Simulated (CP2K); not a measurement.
# CH8AlBOSi (SMILES [BH2][AlH][O][SiH2]C): AM1

What is the vertical electron affinity of CH8AlBOSi at AM1? 

Program for the calculation: CP2K 2026.2.

4 further runs of the same task are left out: 1 that didn't finish, 3 set aside as unsound or not needed.

## Step 1: The system as given

The species is CH8AlBOSi (13 atoms), meant as a singlet with charge 0. As SMILES, `[BH2][AlH][O][SiH2]C`. The shape comes from a force field and isn't a relaxed structure. This is one conformer, not always the lowest.

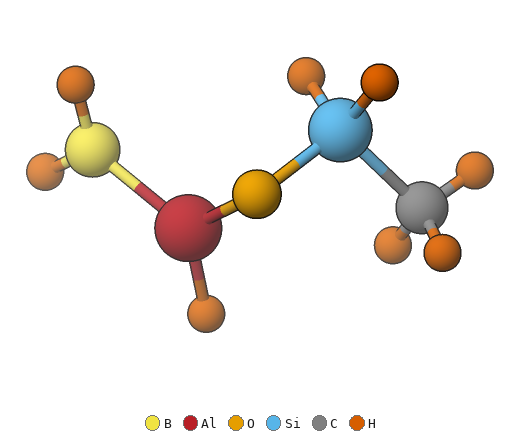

The structure, seen from a chosen angle (boron yellow, aluminium red, oxygen amber, silicon blue, carbon grey, hydrogen orange).

## Step 2: Energy and forces at AM1

qs.inp reads:

```
&GLOBAL
   PROJECT_NAME qs
   RUN_TYPE ENERGY_FORCE
   PRINT_LEVEL MEDIUM
&END GLOBAL

&FORCE_EVAL
   METHOD QUICKSTEP
   &DFT
      &QS
         METHOD AM1
         EPS_DEFAULT 1.0E-10
         &SE
            &COULOMB
               CUTOFF [angstrom] 50
               RC_RANGE [angstrom] 0
            &END COULOMB
            &EXCHANGE
               CUTOFF [angstrom] 50
               RC_RANGE [angstrom] 0
            &END EXCHANGE
         &END SE
      &END QS
      # no periodic images
      &POISSON
         PERIODIC NONE
         POISSON_SOLVER ANALYTIC
      &END POISSON
      # self-consistent field
      &SCF
         SCF_GUESS ATOMIC
         EPS_SCF 1.0E-07
         MAX_SCF 30
         &OT
            MINIMIZER CG
            PRECONDITIONER FULL_SINGLE_INVERSE
         &END OT
         &OUTER_SCF
            EPS_SCF 1.0E-07
            MAX_SCF 5
         &END OUTER_SCF
      &END SCF
      &PRINT
         &MOMENTS
            PERIODIC F
            REFERENCE COM
            MAX_MOMENT 1
         &END MOMENTS
         &MO_CUBES
            NLUMO 1
            NHOMO -1
            WRITE_CUBE F
         &END MO_CUBES
         &HIRSHFELD OFF
         &END HIRSHFELD
      &END PRINT
   &END DFT
   # structure
   &SUBSYS
      &CELL
         ABC 12.8 14.3 10.8
         PERIODIC NONE
      &END CELL
      &COORD
         B     -0.878100     2.819700    -0.552400
         Al    -1.279000     0.976700     0.199800
         O     -0.138600     0.255700     1.407600
         Si     1.173900    -0.563400     0.510300
         C      0.465500    -2.250200    -0.056000
         H      0.020100     3.492300    -0.213500
         H     -1.640800     3.328300    -1.355600
         H     -2.499600     0.153000    -0.298200
         H      1.549400     0.228800    -0.607800
         H      2.271800    -0.788800     1.401000
         H      1.261800    -2.788400    -0.545500
         H     -0.378400    -2.098400    -0.707300
         H      0.092300    -2.800000     0.832500
      &END COORD
      &TOPOLOGY
         &CENTER_COORDINATES
         &END CENTER_COORDINATES
      &END TOPOLOGY
   &END SUBSYS
   &PRINT
      &FORCES ON
      &END FORCES
   &END PRINT
&END FORCE_EVAL
```

Launch:

```bash
$ OMP_NUM_THREADS=1 cp2k.psmp -i qs.inp -o qs.out
```

Log:

```text
CP2K| version string:                                       CP2K version 2026.2
[...]
 GLOBAL| Method name                                                        CP2K
[...]
 GLOBAL| Run type                                                   ENERGY_FORCE
[...]
                             - Atoms:                                         13
[...]
                             - Spherical basis functions:                     28
[...]
 Number of electrons:                                                         28
[...]
     1 OT CG       0.80E-01    0.0     0.25905112       -22.7920732976 -2.28E+01
[...]
    18 OT CG       0.26E+00    0.0     0.00000010       -27.9534389837 -2.01E-12
  *** SCF run converged in    18 steps ***
  Core-core repulsion energy [eV]:                           1670.55310530034035
  Core Hamiltonian energy [eV]:                             -1170.98000304909851
  Two-electron integral energy [eV]:                        -2520.44972109311539
  Electronic energy [eV]:                                   -2431.20486359565575
  Total energy [eV]:                                         -760.65175829531586
  Atomic reference energy [eV]:                               759.32637244473324
  Heat of formation [kcal/mol]:                               -30.56412622467182
[...]
 SE_DIPOLE| Moment [Debye]         -0.46263908       0.22776308       1.15112129
 SE_DIPOLE| Derivative [a.u.]       0.00000000       0.00000000       0.00000000
 *** WARNING in qs_scf_post_se.F:140 :: Printing of MO cube files not ***
 *** implemented for Semi-Empirical method.                           ***
 ENERGY| Total FORCE_EVAL ( QS ) energy [hartree]            -27.953438983664782
 FORCES| Atomic forces [hartree/bohr]
 FORCES|   Atom     x               y               z               |f|
 FORCES|      1 -2.84783337E-02 -2.22730360E-02 -1.49365783E-04   3.61541966E-02
 FORCES|      2  1.74182202E-02 -6.21367086E-03  1.62447605E-02   2.46149618E-02
 FORCES|      3 -2.70523783E-02  1.69883902E-02 -5.46408573E-02   6.32934425E-02
 FORCES|      4 -2.91195616E-02 -1.85860854E-02  1.47513082E-02   3.75631805E-02
 FORCES|      5  1.32016280E-02  3.44343306E-02  2.92017686E-02   4.70398703E-02
 FORCES|      6  1.23109644E-02  5.04619447E-03  4.28671697E-03   1.39785502E-02
 FORCES|      7  1.01422437E-02 -9.99410194E-03  9.71879035E-03   1.72395495E-02
 FORCES|      8  2.34847090E-02  1.38430981E-02  1.32993608E-02   3.03320938E-02
 FORCES|      9  4.14795953E-03  6.05084884E-03 -1.11081376E-02   1.33119894E-02
 FORCES|     10  6.95353506E-03 -2.48439568E-04  5.16379827E-03   8.66476685E-03
 FORCES|     11  1.24252581E-02 -1.62546048E-02 -1.09049317E-02   2.31844075E-02
 FORCES|     12 -1.73039023E-02  1.21424043E-03 -1.77643733E-02   2.48288617E-02
 FORCES|     13  1.86965814E-03 -4.00716404E-03  1.90116208E-03   4.81325280E-03
[...]
```

It took 1.6 s on 1 thread of Intel Xeon Platinum 8375C at 2.90GHz (Ice Lake), shared host; peak memory 0.18 GiB.

## Step 3: The doublet anion, same level

calc.inp reads:

```
&GLOBAL
  PROJECT calc
  RUN_TYPE ENERGY_FORCE
  PRINT_LEVEL MEDIUM
&END GLOBAL

&FORCE_EVAL
  METHOD QUICKSTEP
  &DFT
    CHARGE -1
    MULTIPLICITY 2
    UNRESTRICTED_KOHN_SHAM T
    &QS
      METHOD AM1
      EPS_DEFAULT 1.0E-10
      &SE
        &COULOMB
          CUTOFF [angstrom] 50
          RC_RANGE [angstrom] 0
        &END COULOMB
        &EXCHANGE
          CUTOFF [angstrom] 50
          RC_RANGE [angstrom] 0
        &END EXCHANGE
      &END SE
    &END QS
    &POISSON
      PERIODIC NONE
      POISSON_SOLVER ANALYTIC
    &END POISSON
    &SCF
      SCF_GUESS ATOMIC
      EPS_SCF 1.0E-07
      MAX_SCF 30
      &OT
        MINIMIZER DIIS
        PRECONDITIONER FULL_ALL
      &END OT
      &OUTER_SCF
        EPS_SCF 1.0E-07
        MAX_SCF 5
      &END OUTER_SCF
    &END SCF
    &PRINT
      &MOMENTS
        PERIODIC F
        REFERENCE COM
        MAX_MOMENT 1
      &END MOMENTS
      &MO_CUBES
        NLUMO 5
        NHOMO -1
        WRITE_CUBE F
      &END MO_CUBES
      &HIRSHFELD OFF
      &END HIRSHFELD
    &END PRINT
  &END DFT
  &SUBSYS
    &CELL
      ABC 12.8 14.3 10.8
      PERIODIC NONE
    &END CELL
    &COORD
      B     -0.878100     2.819700    -0.552400
      Al    -1.279000     0.976700     0.199800
      O     -0.138600     0.255700     1.407600
      Si     1.173900    -0.563400     0.510300
      C      0.465500    -2.250200    -0.056000
      H      0.020100     3.492300    -0.213500
      H     -1.640800     3.328300    -1.355600
      H     -2.499600     0.153000    -0.298200
      H      1.549400     0.228800    -0.607800
      H      2.271800    -0.788800     1.401000
      H      1.261800    -2.788400    -0.545500
      H     -0.378400    -2.098400    -0.707300
      H      0.092300    -2.800000     0.832500
    &END COORD
    &TOPOLOGY
      &CENTER_COORDINATES
      &END CENTER_COORDINATES
    &END TOPOLOGY
  &END SUBSYS
  &PRINT
    &FORCES ON
    &END FORCES
  &END PRINT
&END FORCE_EVAL
```

Launch:

```bash
$ OMP_NUM_THREADS=1 cp2k.psmp calc.inp > calc.out
```

Log (excerpt; [...] marks lines left out):

```text
CP2K| version string:                                       CP2K version 2026.2
[...]
 GLOBAL| Method name                                                        CP2K
[...]
 GLOBAL| Run type                                                   ENERGY_FORCE
[...]
                             - Atoms:                                         13
[...]
                             - Spherical basis functions:                     28
[...]
 Number of electrons:                                                         15
[...]
     1 OT DIIS     0.15E+00    0.0     0.15573204       -22.8344738237 -2.28E+01
[...]
    18 OT DIIS     0.15E+00    0.0     0.00000009       -28.0152905208 -2.22E-12
  *** SCF run converged in    18 steps ***
  Core-core repulsion energy [eV]:                           1670.55310530034035
  Core Hamiltonian energy [eV]:                             -1180.82566533414706
  Two-electron integral energy [eV]:                        -2504.12452836170496
  Electronic energy [eV]:                                   -2432.88792951499954
  Total energy [eV]:                                         -762.33482421465919
  Atomic reference energy [eV]:                               759.32637244473324
  Heat of formation [kcal/mol]:                               -69.37655143702763
[...]
 SE_DIPOLE| Moment [Debye]         -4.52882787       3.91362267       0.43830376
 SE_DIPOLE| Derivative [a.u.]       0.00000000       0.00000000       0.00000000
 *** WARNING in qs_scf_post_se.F:140 :: Printing of MO cube files not ***
 *** implemented for Semi-Empirical method.                           ***
 ENERGY| Total FORCE_EVAL ( QS ) energy [hartree]            -28.015290520810773
[...]
```

It took 1.9 s on 1 thread of Intel Xeon Platinum 8375C at 2.90GHz (Ice Lake), shared host; peak memory 0.19 GiB.

## Step 4: Summary of results

Level: AM1.

| quantity | value |
| --- | --- |
| singlet CH8AlBOSi: total energy | -27.95344 Eh |
| singlet CH8AlBOSi: dipole moment | 1.26 D |
| singlet CH8AlBOSi: heat of formation at this unrelaxed shape | -30.6 kcal/mol |
| singlet CH8AlBOSi: largest force on an atom | 3.255 eV/Å |
| doublet anion: total energy | -28.01529 Eh |
| doublet anion: heat of formation at this unrelaxed shape | -69.4 kcal/mol |
| doublet anion: largest force on an atom | 2.990 eV/Å |
| vertical electron affinity (to the doublet anion) | 1.683 eV |

What this shows: At fixed nuclei the extra electron is bound by 1.68 eV (162 kJ/mol). The largest force (singlet CH8AlBOSi) is 3.25 eV/Å: the shape isn't a stationary point for this species at this level. A minimal valence basis can't be trusted even for the sign of an electron affinity.
